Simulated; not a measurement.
# Stretching a chain: linear Ir chain

Runs of a linear Ir chain, by RPBE; each point is a run of its own. Spin–orbit coupling is left out.

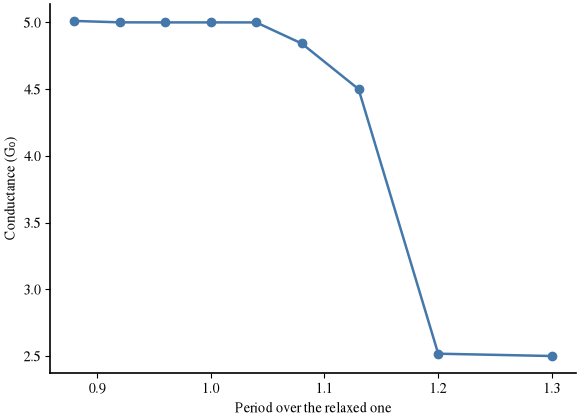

At the relaxed period the conductance is 5.00 G₀; squeezed to 0.88 of it the chain has 5.01 and drawn out to 1.30 it has 2.50. The sizes of the chain's magnetic moments add up to 0.4 μB a cell at 0.88 and 2.4 at 1.3. They change most between 1.13 and 1.2, from 1.5 to 2.4 μB, where the conductance goes from 4.50 to 2.52 G₀; runs started from other moments may change elsewhere. The atoms stay evenly spaced along the axis here, where a real chain might bend, pair up or break. The values count the open channels of a perfect chain, without contacts. Thermal smearing or an odd number of channels over both spins keeps some of them from being whole numbers.

| Period over the relaxed one | Conductance (G₀) |
| --- | --- |
| 0.88 | 5.01 |
| 0.92 | 5.00 |
| 0.96 | 5.00 |
| 1 | 5.00 |
| 1.04 | 5.00 |
| 1.08 | 4.84 |
| 1.13 | 4.50 |
| 1.2 | 2.52 |
| 1.3 | 2.50 |

Values given without a source come from calculations.

Wall times in the study that this comes from, which may hold more runs than are used here (SCF and transmission, RPBE, spin-polarised, Ir, 1 atom, cutoff 420 eV), all on 4 threads of Arm Neoverse V2, shared host:

| k-mesh | wall time |
| --- | --- |
| 1×1×40 | 23 s |
| 1×1×38 | 21 s |
| 1×1×37 | 19 s |
| 1×1×35 | 18 s |
| 1×1×34 | 17 s |
| 1×1×33 | 25 s |
| 1×1×31 | 24 s |
| 1×1×30 | 31 s |
| 1×1×27 | 20 s |
